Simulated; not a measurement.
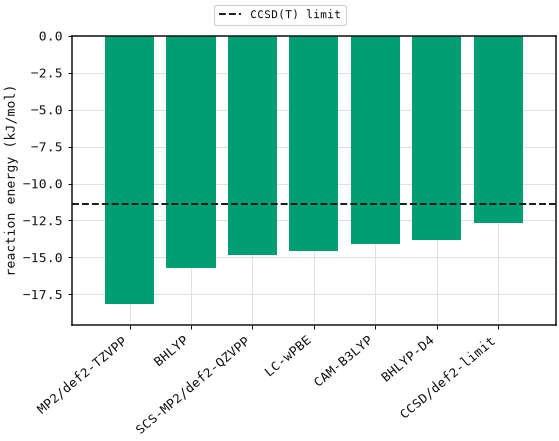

Electronic reaction energy of GaSiH₅SO ([SiH3][O][GaH][SH]) + CH₆O₃Sn ([CH3][Sn]([OH])([OH])[OH]) → GaSiH₅SO₂ ([OH][Ga]([SH])[O][SiH3]) + CH₆O₂Sn ([CH3][SnH]([OH])[OH]) (SMILES in brackets) at several levels (functionals in def2-TZVPP unless a basis is named), isolated molecules at PBE0-D4 triple-zeta geometries, minima by their frequencies, no zero-point or thermal terms. The line is frozen-core CCSD(T) at the basis limit (MP2 extrapolated from triple and quadruple zeta, plus CCSD(T) less MP2 in a smaller set). No dispersion term is added to BHLYP, LC-wPBE and CAM-B3LYP. The distance of MP2/def2-TZVPP and SCS-MP2/def2-QZVPP to the limit includes basis error. Core potentials past Kr. The limit lies 6.6 kJ/mol from CCSD(T)/def2-TZVPP, so the line itself is uncertain by a part of that.

What range do the values span, the line included?

From −18.1 kJ/mol (MP2/def2-TZVPP) to −11.4 kJ/mol (CCSD(T) limit).

What do zero-point energy and temperature add?

Zero-point change 0.6 kJ/mol; at 298.15 K and 1 bar the CCSD(T) limit plus thermal terms gives an enthalpy of reaction of −11.1 and a free energy of −13.3 kJ/mol (harmonic PBE0-D4 modes, ideal gas).

Note: no scalar relativity up to krypton; outer-core shells are correlated without core-valence functions, which makes the correlated values less sure; spin-orbit coupling is left out, and with Sn it can shift these values; one conformer of each flexible molecule.
